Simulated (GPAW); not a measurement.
## STM contrast on CrCl3 monolayer

What would a tunnelling microscope show on CrCl3 monolayer?

Main program and level: GPAW 26.7.0; GPAW, PAW setups; layer in a repeated cell with vacuum, relaxation of atoms and in-plane cell, in the first sound run; inputs show where later runs differ.

## Step 1: Starting point

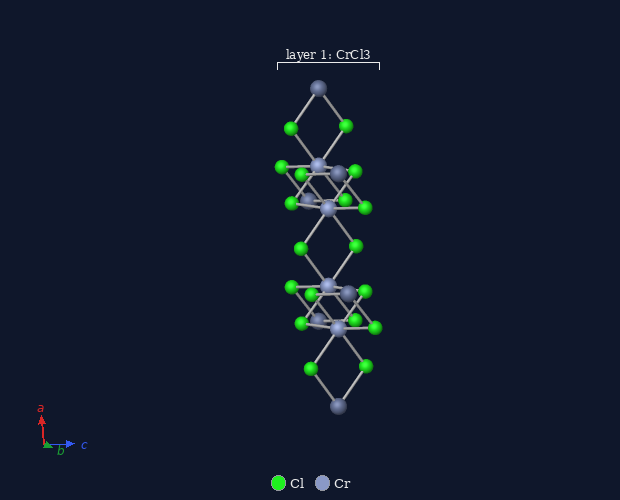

The starting structure, seen from the side, with the c axis across the page (chlorine green, chromium light blue). 2×1×1 cells are drawn. Some periodic images of atoms are drawn too.

The cell holds 8 atoms: 6 Cl and 2 Cr. Cell: a = 5.982 Å, b = 5.982 Å, c = 16.728 Å, α = 90.0°, β = 90.0°, γ = 120.0°. Vacuum lies along c.

## Step 2: Relaxation

The atoms are relaxed first, since the surface dipole, and with it the work function, follows the positions of the outer layers.

The input, run.py:

```python
import json
import numpy as np
from ase import Atoms
from ase.filters import FrechetCellFilter
from ase.optimize import BFGS
from gpaw import GPAW, PW

slab = Atoms(
    ['Cl', 'Cl', 'Cl', 'Cr', 'Cr', 'Cl', 'Cl', 'Cl'],
    positions=[
        [3.82832, 0.00000, 7.00000],
        [-1.91416, 3.31542, 7.00000],
        [1.07671, 1.86493, 7.00000],
        [-0.00000, 3.45356, 8.36384],
        [2.99088, 1.72678, 8.36384],
        [2.15343, 0.00000, 9.72768],
        [-1.07671, 1.86493, 9.72768],
        [1.91416, 3.31542, 9.72768]],
    cell=[[5.98175, 0.0, 0.0], [-2.99088, 5.18035, 0.0], [0.0, 0.0, 16.7277]],
    pbc=[True, True, True],
    magmoms=[0.0, 0.0, 0.0, 3.0, 3.0, 0.0, 0.0, 0.0])

slab.calc = GPAW(mode=PW(600), xc='PBE', kpts={'size': (6, 6, 1), 'gamma': True},
                 occupations={'name': 'fermi-dirac', 'width': 0.05}, nbands='160%',
                 convergence={'density': 1e-05}, maxiter=200,
                 symmetry={'tolerance': 1e-3}, txt='slab.txt')
result = {}
# The in-plane cell is free; stress needs a cell that repeats along all three vectors
path = []
opt = BFGS(FrechetCellFilter(slab, mask=[1, 1, 0, 0, 0, 1]), maxstep=0.2)
opt.attach(lambda: path.append((slab.get_potential_energy(), slab.positions.tolist(), slab.get_forces().tolist())))
result['relaxed'] = bool(opt.run(fmax=0.02, steps=45))
result['path'] = path
result['cell'] = slab.cell.tolist()
print('in-plane lattice', slab.cell.cellpar().round(4)[[0, 1, 5]])
energy = slab.get_potential_energy()
fermi = slab.calc.get_fermi_level()
v = slab.calc.get_electrostatic_potential().mean((0, 1)) - fermi
n = slab.calc.get_pseudo_density().mean((0, 1))
L = slab.cell[2, 2]
z = np.arange(len(v)) * L / len(v)
low, high = slab.positions[:, 2].min(), slab.positions[:, 2].max()
below, above = np.interp([low - 4.8, high + 4.8], z, v)
slopes = [np.interp(x, z, np.gradient(v, z)) for x in (low - 4.8, high + 4.8)]
eps = np.array([[slab.calc.get_eigenvalues(k, s) for k in range(len(slab.calc.get_ibz_k_points()))]
                for s in range(slab.calc.get_number_of_spins())]) - fermi
top, bottom = eps[eps < 0].max(), eps[eps > 0].min()
dipole = slab.get_dipole_moment()[2]
print(f'energy {energy:.4f} eV, Fermi level {fermi:.4f} eV, dipole {dipole:.5f} e A')
print(f'potential 4.8 A off the faces, from the Fermi level: lower {below:.4f} eV, upper {above:.4f} eV')
print(f'slope of the potential there: lower {slopes[0]:.5f}, upper {slopes[1]:.5f} eV/A')
print(f'nearest levels on the mesh: {top:.4f} and {bottom:.4f} eV')
print('magnetic moment', round(slab.get_magnetic_moment(), 3))
result.update(energy=energy, fermi=fermi, dipole=dipole, below=below, above=above, slopes=slopes, edges=[top, bottom],
              z=z.tolist(), v=v.tolist(), n=n.tolist(), positions=slab.positions.tolist(),
              forces=slab.get_forces(apply_constraint=False).tolist(), moments=slab.get_magnetic_moments().tolist())
json.dump(result, open('result.json', 'w'))
```

Started as:

```bash
$ OMP_NUM_THREADS=1 OPENBLAS_NUM_THREADS=1 python run.py
```

What it wrote:

```text
Step          Energy          fmax
BFGS:    0      -38.802463        0.153708
BFGS:    1      -38.803723        0.148534
BFGS:    2      -38.821907        0.049965
BFGS:    3      -38.822239        0.046254
BFGS:    4      -38.823878        0.033772
BFGS:    5      -38.824088        0.036955
BFGS:    6      -38.824802        0.041045
BFGS:    7      -38.825665        0.033834
BFGS:    8      -38.826661        0.014982
in-plane lattice [  6.0501   6.0501 120.    ]
energy -38.8267 eV, Fermi level -2.8322 eV, dipole -0.00034 e A
potential 4.8 A off the faces, from the Fermi level: lower 5.9173 eV, upper 5.9181 eV
slope of the potential there: lower -0.00023, upper -0.00015 eV/A
nearest levels on the mesh: -0.8474 and 0.9057 eV
magnetic moment 6.0
```

It took 37 min on 1 thread of Arm Neoverse V1, shared host; peak memory 1 GiB.

Numbers from this step:

```
dipole along the normal                    : -3.36e-4 e·Å
levels nearest the Fermi level on the mesh : -0.8474, 0.9057 eV from the Fermi level
site moments                               : -0.01159, -0.01159, -0.01159, 2.756, 2.756, -0.01159, -0.01159, -0.01159 μB
sum of the site moments                    : 5.443 μB
```

Electrostatic potential energy of an electron (without an applied field's), less the Fermi level, planar mean against z:

```csv
z (Å),"electrostatic potential energy of an electron (without an applied field's), less the Fermi level, planar mean (eV)"
0,5.92
1,5.92
2,5.92
3,5.92
4,5.92
5,5.87
6,4.59
7,-14.2
8,-3.64
9,-2.52
10,-7.57
11,5.40
12,5.90
13,5.92
14,5.92
15,5.92
16,5.92
```

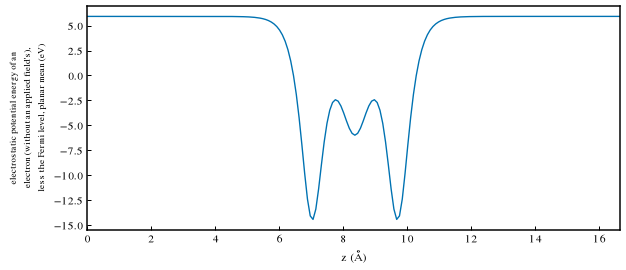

Electrostatic potential energy of an electron (without an applied field's), less the Fermi level, planar mean against z.

The pseudo valence density, planar mean oscillates, so the rows of the table below give means over windows of 2 Å about each position, cut where the curve ends. Its maxima inside the range that stand out by 2 % of the span (Å: e/Å³): 6.8: 0.441, 7.3: 0.484, 8.4: 0.334, 9.4: 0.484, 9.9: 0.441. Its minima: 7.0: 0.422, 8.0: 0.293, 8.7: 0.293, 9.8: 0.422.

Pseudo valence density, planar mean against z; means over each step:

```csv
z (Å),"pseudo valence density, planar mean (e/Å³)"
2,6.1e-7
4,4.3e-4
6,0.166
8,0.360
10,0.320
12,0.00512
14,6.4e-6
```

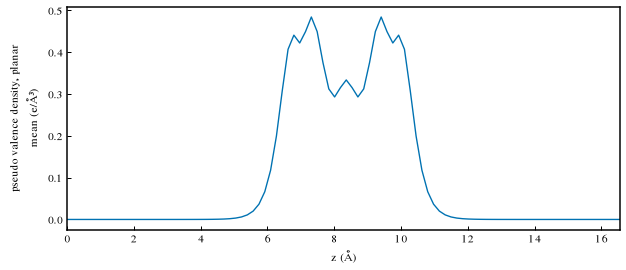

Pseudo valence density, planar mean against z.

Site moment by atom:

```csv
atom,site moment (μB)
Cl1,-0.01
Cl2,-0.01
Cl3,-0.01
Cr4,2.76
Cr5,2.76
Cl6,-0.01
Cl7,-0.01
Cl8,-0.01
```

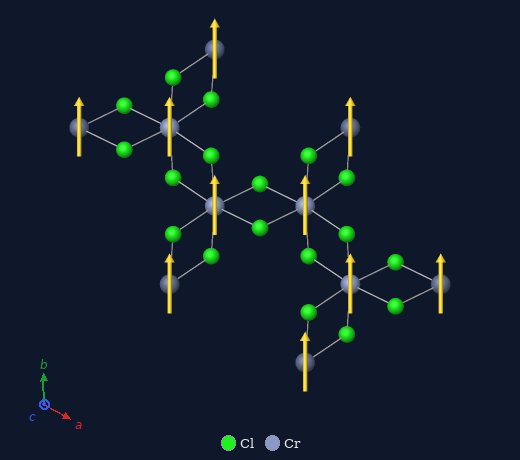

Site moment as arrows, the longest 2.76 μB. Up and down stand for the sign. Arrows give size and sign along the axis of quantisation, drawn up and down the page. 2×1×1 cells are drawn. Some periodic images of atoms are drawn too.

The relaxation lowered the energy of the cell by 0.0242 eV (energies extrapolated to zero smearing; the optimiser's log prints free energies). The largest force left on a free atom is 0.015 eV/Å.

## Step 3: The slab's potential

The work function is the vacuum plateau of the electrostatic potential less the Fermi level; a dipole layer lets the two faces have plateaus of their own.

This step: GPAW, PAW setups; slab in vacuum (GPAW 26.7.0).

The cell differs from the one that the last finished run ended in (c 16.728 → 16.679 Å).

The input, run.py:

```python
import json
import numpy as np
from ase import Atoms
from ase.dft.stm import STM
from gpaw import GPAW, PW

slab = Atoms(
    ['Cl', 'Cl', 'Cl', 'Cr', 'Cr', 'Cl', 'Cl', 'Cl'],
    positions=[
        [3.87510, 0.00000, 7.00000],
        [-1.93755, 3.35594, 7.00000],
        [1.08751, 1.88364, 7.00000],
        [0.00000, 3.49304, 8.33952],
        [3.02507, 1.74652, 8.33952],
        [2.17503, 0.00000, 9.67905],
        [-1.08751, 1.88364, 9.67905],
        [1.93755, 3.35594, 9.67905]],
    cell=[[6.05013, 0.0, 0.0], [-3.02507, 5.23957, 0.0], [0.0, 0.0, 16.679]],
    pbc=[True, True, False],
    magmoms=[0.0, 0.0, 0.0, 3.0, 3.0, 0.0, 0.0, 0.0])

slab.calc = GPAW(mode=PW(400), xc='PBE', kpts={'size': (6, 6, 1), 'gamma': True},
                 occupations={'name': 'fermi-dirac', 'width': 0.05}, nbands='160%',
                 convergence={'density': 1e-05}, maxiter=200,
                 poissonsolver={'dipolelayer': 'xy'},
                 symmetry={'tolerance': 1e-3}, txt='slab.txt')
result = {}
energy = slab.get_potential_energy()
fermi = slab.calc.get_fermi_level()
v = slab.calc.get_electrostatic_potential().mean((0, 1)) - fermi
n = slab.calc.get_pseudo_density().mean((0, 1))
L = slab.cell[2, 2]
z = np.arange(len(v)) * L / len(v)
low, high = slab.positions[:, 2].min(), slab.positions[:, 2].max()
below, above = np.interp([low - 4.8, high + 4.8], z, v)
slopes = [np.interp(x, z, np.gradient(v, z)) for x in (low - 4.8, high + 4.8)]
eps = np.array([[slab.calc.get_eigenvalues(k, s) for k in range(len(slab.calc.get_ibz_k_points()))]
                for s in range(slab.calc.get_number_of_spins())]) - fermi
top, bottom = eps[eps < 0].max(), eps[eps > 0].min()
dipole = slab.get_dipole_moment()[2]
print(f'energy {energy:.4f} eV, Fermi level {fermi:.4f} eV, dipole {dipole:.5f} e A')
print(f'potential 4.8 A off the faces, from the Fermi level: lower {below:.4f} eV, upper {above:.4f} eV')
print(f'slope of the potential there: lower {slopes[0]:.5f}, upper {slopes[1]:.5f} eV/A')
print(f'nearest levels on the mesh: {top:.4f} and {bottom:.4f} eV')
print('magnetic moment', round(slab.get_magnetic_moment(), 3))
result.update(energy=energy, fermi=fermi, dipole=dipole, below=below, above=above, slopes=slopes, edges=[top, bottom],
              z=z.tolist(), v=v.tolist(), n=n.tolist(), positions=slab.positions.tolist(),
              forces=slab.get_forces(apply_constraint=False).tolist(), moments=slab.get_magnetic_moments().tolist())

# Images need the states of the whole zone, up to time reversal
slab.calc = slab.calc.fixed_density(symmetry={'point_group': False}, txt='states.txt', nbands='250%',
                                    convergence={'bands': 'CBM+1.3'})
stm = STM(slab)
result['stm'] = []
for bias in [-1.0, 1.0]:
    height = high + 3.0
    current = stm.get_averaged_current(bias, height)
    x, y, h = stm.scan(bias, current)
    i, f = divmod(height / L * stm.ldos.shape[2], 1)
    I = abs((1 - f) * stm.ldos[:, :, int(i)] + f * stm.ldos[:, :, int(i) + 1])
    print(f'bias {bias} V: mean current at 3.0 A {current:.4e}, corrugation {np.ptp(h):.4f} A')
    result['stm'].append(dict(bias=bias, current=current, h=(h - high).tolist(), I=I.tolist()))
json.dump(result, open('result.json', 'w'))
```

What it wrote:

```text
energy -38.5796 eV, Fermi level -2.8225 eV, dipole 0.00153 e A
potential 4.8 A off the faces, from the Fermi level: lower 5.9214 eV, upper 5.9139 eV
slope of the potential there: lower -0.00006, upper 0.00006 eV/A
nearest levels on the mesh: -0.8475 and 0.9054 eV
magnetic moment 6.0
bias -1.0 V: mean current at 3.0 A 2.2140e-06, corrugation 0.4625 A
bias 1.0 V: mean current at 3.0 A 1.7963e-05, corrugation 0.5121 A
```

Wall time 15 min (1 thread); peak memory 1 GiB.

This step gave:

```yaml
dipole_along_the_normal: 0.001526 e·Å
levels_nearest_the_fermi_level_on_the_mesh: -0.8475, 0.9054 eV from the Fermi level
upper_work_function: 5.914 eV
lower_work_function: 5.921 eV
site_moments: -0.01164, -0.01164, -0.01164, 2.755, 2.755, -0.01164, -0.01164, -0.01164 μB
corrugation_minus_1: 0.4625 Å
corrugation_1: 0.5121 Å
upper_ionisation_energy: 6.761 eV
sum_of_the_site_moments: 5.440 μB
```

The electrostatic potential energy of an electron (without an applied field's), less the Fermi level, planar mean by z:

```csv
z (Å),"electrostatic potential energy of an electron (without an applied field's), less the Fermi level, planar mean (eV)"
0,5.92
1,5.92
2,5.92
3,5.92
4,5.92
5,5.87
6,4.47
7,-14.3
8,-3.86
9,-2.62
10,-6.78
11,5.43
12,5.90
13,5.91
14,5.91
15,5.91
16,5.91
```

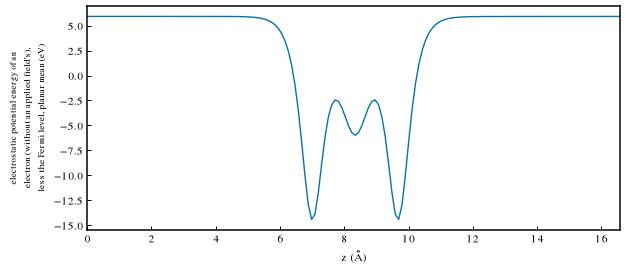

Electrostatic potential energy of an electron (without an applied field's), less the Fermi level, planar mean, plotted against z.

The pseudo valence density, planar mean oscillates, so the rows of the table below give means over windows of 1 Å about each position, cut where the curve ends. Its maxima inside the range that stand out by 2 % of the span (Å: e/Å³): 7.3: 0.484, 8.3: 0.334, 9.4: 0.484. Its minima: 7.9: 0.295, 8.8: 0.295.

Pseudo valence density, planar mean against z; means over each step:

```csv
z (Å),"pseudo valence density, planar mean (e/Å³)"
3,6.4e-6
4,1.8e-4
5,0.00521
6,0.130
7,0.436
8,0.332
9,0.377
10,0.370
11,0.0519
12,0.00168
13,5.8e-5
14,2.3e-6
```

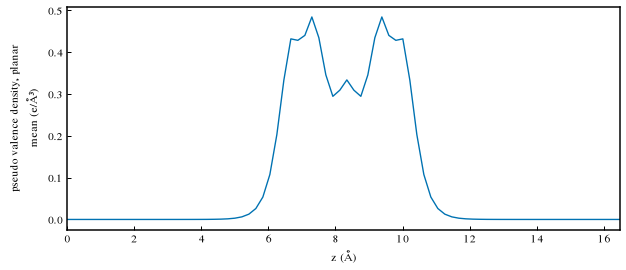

Pseudo valence density, planar mean against z.

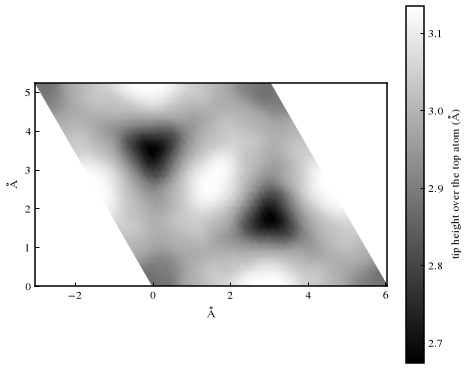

Tip height over the top atom over a1 and a2. Sample bias -1 V, constant current at the mean current 3.0 Å over the top atom. The cell is repeated, with its origin at the lower left corner.

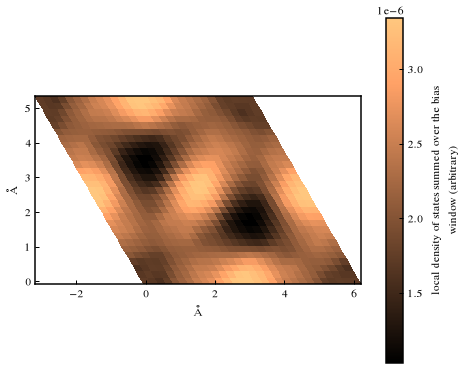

Local density of states summed over the bias window over a1 and a2. Sample bias -1 V, constant height 3.0 Å over the top atom. The cell is repeated, with its origin at the lower left corner.

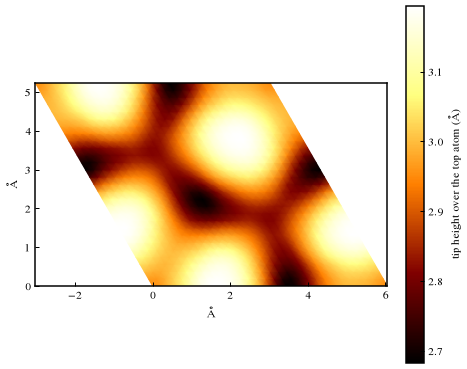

Tip height over the top atom over a1 and a2. Sample bias 1 V, constant current at the mean current 3.0 Å over the top atom. The cell is repeated, with its origin at the lower left corner.

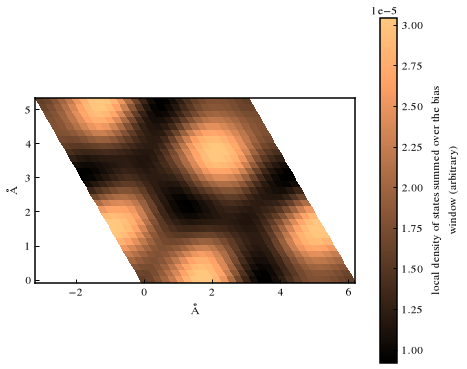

Local density of states summed over the bias window over a1 and a2. Sample bias 1 V, constant height 3.0 Å over the top atom. The cell is repeated, with its origin at the lower left corner.

The layer is gapped, so the Fermi level lies somewhere inside the gap, set by smearing and numerics, and these work functions are no property of the material; the band edges below the vacuum level are. The potential is flat to 6.3e-5 eV/Å where it is read, so the vacuum is wide enough.

## Step 4: A changed run

One more run, with changed settings.

Edit run.py of step 3 so:

```diff
@@ -3,3 +3,2 @@
 from ase import Atoms
-from ase.dft.stm import STM
 from gpaw import GPAW, PW
@@ -22,4 +21,4 @@
 slab.calc = GPAW(mode=PW(400), xc='PBE', kpts={'size': (6, 6, 1), 'gamma': True},
-                 occupations={'name': 'fermi-dirac', 'width': 0.05}, nbands='160%',
-                 convergence={'density': 1e-05}, maxiter=200,
+                 occupations={'name': 'fermi-dirac', 'width': 0.05}, nbands='100%',
+                 convergence={'density': 1e-05}, maxiter=50,
                  poissonsolver={'dipolelayer': 'xy'},
@@ -48,16 +47,2 @@
               forces=slab.get_forces(apply_constraint=False).tolist(), moments=slab.get_magnetic_moments().tolist())
-
-# Images need the states of the whole zone, up to time reversal
-slab.calc = slab.calc.fixed_density(symmetry={'point_group': False}, txt='states.txt', nbands='250%',
-                                    convergence={'bands': 'CBM+1.3'})
-stm = STM(slab)
-result['stm'] = []
-for bias in [-1.0, 1.0]:
-    height = high + 3.0
-    current = stm.get_averaged_current(bias, height)
-    x, y, h = stm.scan(bias, current)
-    i, f = divmod(height / L * stm.ldos.shape[2], 1)
-    I = abs((1 - f) * stm.ldos[:, :, int(i)] + f * stm.ldos[:, :, int(i) + 1])
-    print(f'bias {bias} V: mean current at 3.0 A {current:.4e}, corrugation {np.ptp(h):.4f} A')
-    result['stm'].append(dict(bias=bias, current=current, h=(h - high).tolist(), I=I.tolist()))
 json.dump(result, open('result.json', 'w'))
```

What it wrote:

```text
energy -38.5796 eV, Fermi level -2.6088 eV, dipole 0.00153 e A
potential 4.8 A off the faces, from the Fermi level: lower 5.7077 eV, upper 5.7002 eV
slope of the potential there: lower -0.00006, upper 0.00006 eV/A
nearest levels on the mesh: -1.0612 and 1.0846 eV
magnetic moment 6.0
```

Wall time 1.8 min (1 thread); peak memory 0.38 GiB.

The run finished. A setting was moved off its sound value on purpose, so it serves as a test and not as the result.

The fault put into the input: too few bands (nbands = "100 % of the filled bands").

The two runs compared:

```csv
quantity,this run,sound run,difference
upper work function (eV),5.7002,5.9139,-0.214
lower work function (eV),5.7077,5.9214,-0.214
upper ionisation energy (eV),6.7613,6.7614,-9.6e-6
sum of the site moments (μB),5.4403,5.4403,1.1e-5
```

The two runs differ clearly in the upper work function: 5.70 eV against 5.91 eV.

## Step 5: Summary of results

```json
{
  "work function, upper and lower face (Fermi level placed in the gap by the smearing)": "5.914 and 5.921 eV",
  "ionisation energy from the upper face (highest filled level on the mesh)": "6.76 eV",
  "electron affinity from the upper face (lowest empty Kohn-Sham level on the mesh)": "5.01 eV",
  "dipole along the normal": "0.00153 e Å",
  "corrugation at -1 V": "0.463 Å",
  "corrugation at 1 V": "0.512 Å"
}
```

What this shows: The tip height varies by 0.46 to 0.51 Å over the cell, much the same at every bias tried. Negative sample bias images filled states, positive bias empty ones. The levels nearest the Fermi level on the mesh lie 1.75 eV apart, so the slab is gapped there: the smearing puts the Fermi level inside the gap, and from either face the ionisation energy is the work function plus 0.85 eV. Both are Kohn-Sham levels on the mesh, and semilocal gaps are too small, so the affinity tends to come out too large and the ionisation energy too small. The images are of Tersoff-Hamann type: an s-wave tip, no tip-sample forces, heights closer than in a microscope. Biases count from a Fermi level whose place in the gap is arbitrary, so only their reach past the band edges has a meaning. The small printed dipole stands for a step of -8.7 meV from the lower to the upper face, and the probes find -7.5 meV; values this small are near the numerical noise of both. One magnetic start was tried; another order may lie lower. The layer's cell and atoms come from the relaxation; spin-orbit coupling and temperature are left out.

[Logs are printed without paths, hosts, clocks, repeated set-up lines and the standing remarks that a program may print on its own settings, such as how far it seeks lower states.]

[Hosts, paths, dates, database ids (printed as entryN), source tags and the programs' standing remarks are cut or masked in the printed files.]
